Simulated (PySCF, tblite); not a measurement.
**C4H10GeOSi2: geometry, infrared bands and NMR shifts**

Wanted: the infrared bands and NMR shifts of C4H10GeOSi2 (`C=[C]([GeH3])[Si@H]1C[SiH2]C1=O`), by calculation.

The runs use tblite 0.8.0 and PySCF 2.14.0, with density-fitted response routines of our own; the level of theory stands in each step. All values are computed, except where a source is named. Atoms are numbered from 0 throughout.

## (1) Starting geometry

18 atoms, charge 0, multiplicity 1; geometry from: force field or distance geometry start.

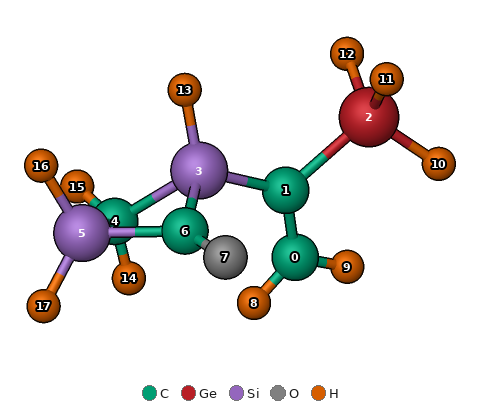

The starting geometry (carbon teal, germanium red, silicon purple, oxygen grey, hydrogen orange), atoms numbered; sticks join atoms by distance.

## (2) Optimising the geometry with GFN2-xTB

The job: settings as JSON, then the geometry in Å.

```
{"job": {"kind": "relax", "xc": "GFN2-xTB", "basis": "xTB"}, "charge": 0, "multiplicity": 1}
C      1.225200    -1.653400    -0.263900
C      1.237200    -0.317300    -0.306100
Ge     2.988800     0.532200    -0.225700
Si    -0.318900     0.635800    -0.410300
C     -1.626100    -0.316800    -1.355900
Si    -2.850700     0.455800    -0.149600
C     -1.438500     0.489400     1.045400
O     -1.303400     0.440100     2.256800
H      0.328400    -2.248500    -0.292500
H      2.165400    -2.177700    -0.195700
H      3.967400    -0.569700     0.276700
H      2.972200     1.737900     0.738000
H      3.388900     1.044600    -1.612400
H     -0.187800     2.035200    -0.832000
H     -1.597300    -1.392800    -1.158700
H     -1.763400    -0.018000    -2.395800
H     -3.270100     1.807100    -0.551700
H     -3.926200    -0.477600     0.157100
```

On the command line:

```bash
$ OMP_NUM_THREADS=1 python probes_run.py task.json out
```

One launch serves the whole session: the jobs run in the order shown.

Output:

```text
step      E/eV     max force
  0    -624.63403    3.148
  1    -624.80717    3.377
  2    -624.96571    1.088
  3    -625.03931    0.810
  4    -625.10346    0.849
  5    -625.13335    0.422
  6    -625.16257    0.416
  7    -625.18046    0.312
  8    -625.19893    0.351
  9    -625.21526    0.340
 10    -625.23385    0.297
 11    -625.25124    0.287
 12    -625.26360    0.232
 13    -625.27114    0.211
 14    -625.27650    0.191
 15    -625.28073    0.173
 16    -625.28433    0.154
 17    -625.28761    0.153
 18    -625.29083    0.168
 19    -625.29379    0.127
 20    -625.29615    0.125
 21    -625.29816    0.141
 22    -625.30038    0.140
 23    -625.30300    0.167
 24    -625.30592    0.154
 25    -625.30888    0.137
 26    -625.31170    0.176
 27    -625.31426    0.159
 28    -625.31641    0.102
 29    -625.31802    0.075
 30    -625.31929    0.096
 31    -625.32062    0.119
 32    -625.32236    0.142
 33    -625.32462    0.156
 34    -625.32709    0.142
 35    -625.32912    0.108
 36    -625.33036    0.066
 37    -625.33106    0.064
 38    -625.33160    0.057
 39    -625.33218    0.057
 40    -625.33286    0.067
 41    -625.33366    0.074
 42    -625.33445    0.079
 43    -625.33512    0.073
 44    -625.33568    0.063
 45    -625.33623    0.055
 46    -625.33671    0.054
 47    -625.33708    0.052
 48    -625.33735    0.057
 49    -625.33768    0.061
 50    -625.33821    0.073
 51    -625.33905    0.094
 52    -625.34006    0.095
 53    -625.34090    0.066
 54    -625.34146    0.058
 55    -625.34190    0.051
 56    -625.34231    0.065
 57    -625.34271    0.124
 58    -625.34309    0.084
 59    -625.34361    0.042
 60    -625.34400    0.069
 61    -625.34491    0.139
 62    -625.34588    0.172
 63    -625.34711    0.155
 64    -625.34827    0.099
 65    -625.34946    0.102
 66    -625.35058    0.082
 67    -625.35138    0.050
 68    -625.35192    0.053
 69    -625.35240    0.163
 70    -625.35293    0.049
 71    -625.35361    0.042
 72    -625.35494    0.062
 73    -625.35550    0.066
 74    -625.35665    0.069
 75    -625.35773    0.104
 76    -625.35880    0.107
 77    -625.35987    0.089
 78    -625.36093    0.095
 79    -625.36200    0.113
 80    -625.36310    0.099
 81    -625.36403    0.088
 82    -625.36495    0.083
 83    -625.36565    0.062
 84    -625.36625    0.043
 85    -625.36670    0.045
 86    -625.36717    0.044
 87    -625.36764    0.050
 88    -625.36827    0.048
 89    -625.36884    0.058
 90    -625.36925    0.055
 91    -625.36958    0.056
 92    -625.36996    0.049
 93    -625.37072    0.070
 94    -625.37140    0.075
 95    -625.37208    0.059
 96    -625.37244    0.107
 97    -625.37280    0.044
 98    -625.37316    0.069
 99    -625.37353    0.082
100    -625.37376    0.077
101    -625.37405    0.063
102    -625.37440    0.050
103    -625.37472    0.034
104    -625.37498    0.042
105    -625.37517    0.035
106    -625.37533    0.037
107    -625.37550    0.086
108    -625.37572    0.046
109    -625.37602    0.039
110    -625.37635    0.039
111    -625.37654    0.031
112    -625.37681    0.043
113    -625.37710    0.042
114    -625.37740    0.047
115    -625.37763    0.041
116    -625.37780    0.037
117    -625.37799    0.037
118    -625.37831    0.051
119    -625.37876    0.065
120    -625.37934    0.060
121    -625.37979    0.083
122    -625.37997    0.164
123    -625.38028    0.048
124    -625.38049    0.031
125    -625.38078    0.033
126    -625.38105    0.041
127    -625.38140    0.039
128    -625.38176    0.057
129    -625.38208    0.055
130    -625.38239    0.041
131    -625.38267    0.048
132    -625.38291    0.042
133    -625.38311    0.037
134    -625.38331    0.032
135    -625.38353    0.040
136    -625.38378    0.040
137    -625.38401    0.035
138    -625.38419    0.034
139    -625.38429    0.018
140    -625.38435    0.017
141    -625.38440    0.017
142    -625.38449    0.024
143    -625.38461    0.038
144    -625.38477    0.055
145    -625.38494    0.064
146    -625.38512    0.059
147    -625.38532    0.047
148    -625.38559    0.055
149    -625.38594    0.055
150    -625.38636    0.085
151    -625.38681    0.102
152    -625.38724    0.088
153    -625.38750    0.068
154    -625.38779    0.037
155    -625.38796    0.023
156    -625.38807    0.024
157    -625.38815    0.032
158    -625.38827    0.042
159    -625.38839    0.043
160    -625.38850    0.037
161    -625.38860    0.023
162    -625.38869    0.019
163    -625.38878    0.025
164    -625.38890    0.032
165    -625.38905    0.030
166    -625.38922    0.028
167    -625.38941    0.031
168    -625.38958    0.036
169    -625.38977    0.047
170    -625.39001    0.050
171    -625.39046    0.042
172    -625.39073    0.033
173    -625.39100    0.031
174    -625.39117    0.024
175    -625.39132    0.021
176    -625.39143    0.022
177    -625.39150    0.020
178    -625.39155    0.015
179    -625.39159    0.013
180    -625.39162    0.014
181    -625.39165    0.016
182    -625.39168    0.016
183    -625.39172    0.013
184    -625.39175    0.014
185    -625.39180    0.016
186    -625.39187    0.019
187    -625.39195    0.022
188    -625.39203    0.023
189    -625.39211    0.025
190    -625.39221    0.027
191    -625.39233    0.025
192    -625.39252    0.030
193    -625.39277    0.029
194    -625.39309    0.044
195    -625.39352    0.075
196    -625.39399    0.097
197    -625.39459    0.084
198    -625.39524    0.097
199    -625.39642    0.118
200    -625.39716    0.143
201    -625.39873    0.154
202    -625.39895    0.331
203    -625.39784    0.185
204    -625.40035    0.223
205    -625.40154    0.067
206    -625.40205    0.138
207    -625.40293    0.072
208    -625.40473    0.128
209    -625.40617    0.140
210    -625.40786    0.134
211    -625.40938    0.102
212    -625.41091    0.154
213    -625.41309    0.136
214    -625.41553    0.119
215    -625.41819    0.175
216    -625.42055    0.101
217    -625.42246    0.113
218    -625.42424    0.088
219    -625.42482    0.093
220    -625.42431    0.199
221    -625.42637    0.090
222    -625.42690    0.073
223    -625.42767    0.084
224    -625.42872    0.116
225    -625.42969    0.099
226    -625.43053    0.093
227    -625.43169    0.105
228    -625.43243    0.080
229    -625.43319    0.103
230    -625.43397    0.070
231    -625.43533    0.103
232    -625.43685    0.149
233    -625.43851    0.260
234    -625.44255    0.221
235    -625.45017    0.314
236    -625.46036    0.354
237    -625.43465    0.774
238    -625.46633    0.318
239    -625.46660    0.513
240    -625.47245    0.150
241    -625.47313    0.122
242    -625.47587    0.078
243    -625.47693    0.081
244    -625.47800    0.089
245    -625.47864    0.107
246    -625.47919    0.057
247    -625.47958    0.038
248    -625.47999    0.051
249    -625.48021    0.057
250    -625.48041    0.040
251    -625.48065    0.030
252    -625.48076    0.030
253    -625.48091    0.038
254    -625.48109    0.040
255    -625.48122    0.039
256    -625.48135    0.032
257    -625.48145    0.035
258    -625.48158    0.031
259    -625.48171    0.025
260    -625.48182    0.024
261    -625.48187    0.020
262    -625.48191    0.021
263    -625.48194    0.021
264    -625.48198    0.024
265    -625.48204    0.026
266    -625.48210    0.022
267    -625.48215    0.016
268    -625.48219    0.015
269    -625.48224    0.020
270    -625.48228    0.025
271    -625.48233    0.021
272    -625.48238    0.015
273    -625.48242    0.014
274    -625.48244    0.014
275    -625.48246    0.011
276    -625.48248    0.008
```

It took 9.4 s on 1 thread of Intel Xeon at 2.50GHz, shared host; peak memory 0.18 GiB.

Step by step: (not every step is listed)

| step | energy from step 0 (eV) | largest force (eV/Å) |
| --- | --- | --- |
| 0 | 0.0000 | 3.1482 |
| 1 | -0.1731 | 3.3772 |
| 2 | -0.3317 | 1.0883 |
| 3 | -0.4053 | 0.8098 |
| 4 | -0.4694 | 0.8490 |
| 5 | -0.4993 | 0.4224 |
| 6 | -0.5285 | 0.4159 |
| 7 | -0.5464 | 0.3116 |
| 8 | -0.5649 | 0.3514 |
| 34 | -0.6931 | 0.1421 |
| 60 | -0.7100 | 0.0692 |
| 86 | -0.7331 | 0.0441 |
| 112 | -0.7428 | 0.0431 |
| 138 | -0.7502 | 0.0343 |
| 164 | -0.7549 | 0.0316 |
| 190 | -0.7582 | 0.0266 |
| 216 | -0.7865 | 0.1014 |
| 242 | -0.8418 | 0.0780 |
| 268 | -0.8482 | 0.0151 |
| 271 | -0.8483 | 0.0214 |
| 272 | -0.8483 | 0.0153 |
| 273 | -0.8484 | 0.0136 |
| 274 | -0.8484 | 0.0140 |
| 275 | -0.8484 | 0.0107 |
| 276 | -0.8484 | 0.0079 |

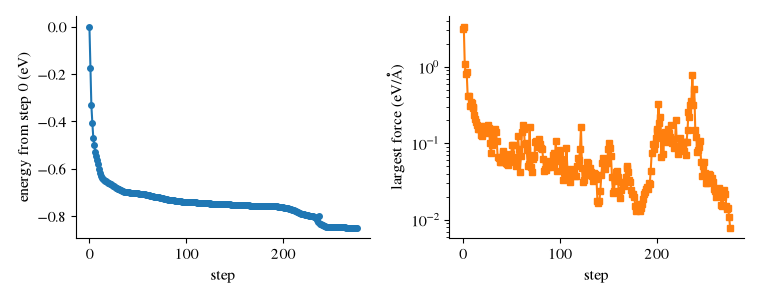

Energy and force, step by step.

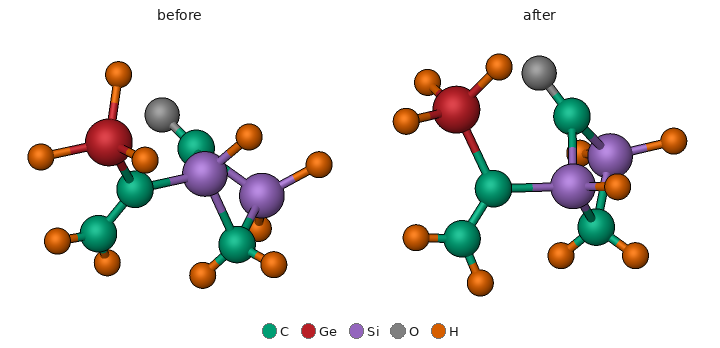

The geometry before (left) and after (right).

Close pairs (by a distance rule), those that changed most:

| bond | before (Å) | after (Å) | change (Å) |
| --- | --- | --- | --- |
| Si3–C6 | 1.842 | 1.942 | +0.100 |
| Si5–C6 | 1.850 | 1.941 | +0.091 |
| Ge2–H11 | 1.544 | 1.489 | -0.055 |
| Si3–C4 | 1.874 | 1.923 | +0.050 |
| C1–Si3 | 1.828 | 1.877 | +0.049 |
| Ge2–H10 | 1.557 | 1.511 | -0.046 |
| Ge2–H12 | 1.532 | 1.490 | -0.042 |
| C4–Si5 | 1.885 | 1.925 | +0.040 |

The end geometry stands in the next job.

## (3) Harmonic vibrations with GFN2-xTB

The job: settings as JSON, then the geometry in Å.

```
{"job": {"kind": "ir", "xc": "GFN2-xTB", "basis": "xTB"}, "charge": 0, "multiplicity": 1}
C      1.625723    -1.751945    -1.108088
C      1.290427    -0.539440    -0.683618
Ge     2.399796     0.388525     0.659193
Si    -0.241746     0.392960    -1.236321
C     -1.987105    -0.411218    -1.153590
Si    -2.671274     0.690028     0.268926
C     -0.817405     1.248882     0.409329
O     -0.121994     1.564623     1.349102
H      1.037543    -2.304184    -1.828377
H      2.516475    -2.251458    -0.750716
H      3.778592    -0.215517     0.530608
H      1.976062     0.144833     2.065154
H      2.521197     1.845371     0.373461
H     -0.004686     1.264350    -2.389362
H     -1.960871    -1.468465    -0.897796
H     -2.546915    -0.340263    -2.081998
H     -3.544975     1.757234    -0.211793
H     -3.257602    -0.007997     1.409469
```

Output:

```text
mode    cm-1     km/mol
  1      33.6      0.22
  2      52.5      0.18
  3      83.3     10.93
  4     117.8      1.27
  5     155.9      0.09
  6     229.6      1.59
  7     244.8      0.90
  8     264.0      2.52
  9     301.2      3.60
 10     350.7     17.47
 11     370.0     12.67
 12     423.2     11.03
 13     455.6     20.67
 14     475.7     10.86
 15     497.4     26.75
 16     501.0     73.91
 17     526.4     10.41
 18     543.1     32.30
 19     592.1    159.01
 20     645.5    150.71
 21     664.6    153.03
 22     673.0     28.60
 23     683.9     68.84
 24     722.7     58.20
 25     752.7    247.50
 26     768.4    347.19
 27     779.3    236.27
 28     811.1    169.99
 29     841.7     64.86
 30     884.7    103.76
 31     922.7     28.05
 32     936.3      0.68
 33    1084.2     53.67
 34    1098.2     16.03
 35    1419.8      2.75
 36    1464.1      2.20
 37    1642.3     16.09
 38    1708.6    205.09
 39    1921.6    360.33
 40    2052.2    308.21
 41    2103.6    367.05
 42    2234.0    284.51
 43    2274.7    511.35
 44    2282.4    162.79
 45    3000.9     26.31
 46    3020.1     19.79
 47    3033.9     38.86
 48    3049.5     49.29
```

Wall time 3.2 s (1 thread of Intel Xeon at 2.50GHz, shared host); peak memory 0.18 GiB.

The strongest bands and the atoms that carry them (share of the mass-weighted mode):

| cm⁻¹ | km/mol | atoms |
| --- | --- | --- |
| 753 | 247.5 | H17 29 %, C6 24 %, H16 23 % |
| 768 | 347.2 | H12 25 %, H11 22 %, C6 22 %, H10 21 % |
| 779 | 236.3 | C6 29 %, H16 16 %, H17 14 %, Si5 11 % |
| 1922 | 360.3 | H10 89 % |
| 2052 | 308.2 | H12 48 %, H11 41 % |
| 2104 | 367.1 | H11 53 %, H12 45 % |
| 2234 | 284.5 | H13 96 % |
| 2275 | 511.4 | H16 60 %, H17 35 % |

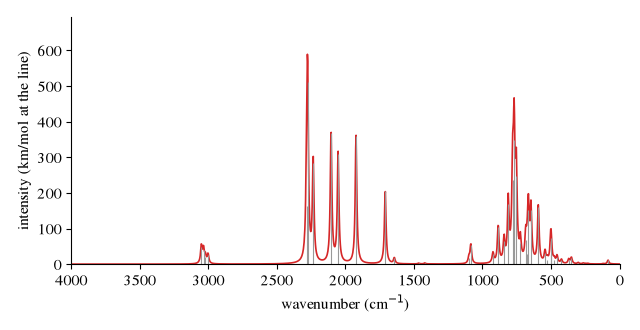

The infrared spectrum from these modes, unscaled. Lines are broadened to a width of 14 cm⁻¹ (Lorentzian).

(Continued in part 2 of 2.)
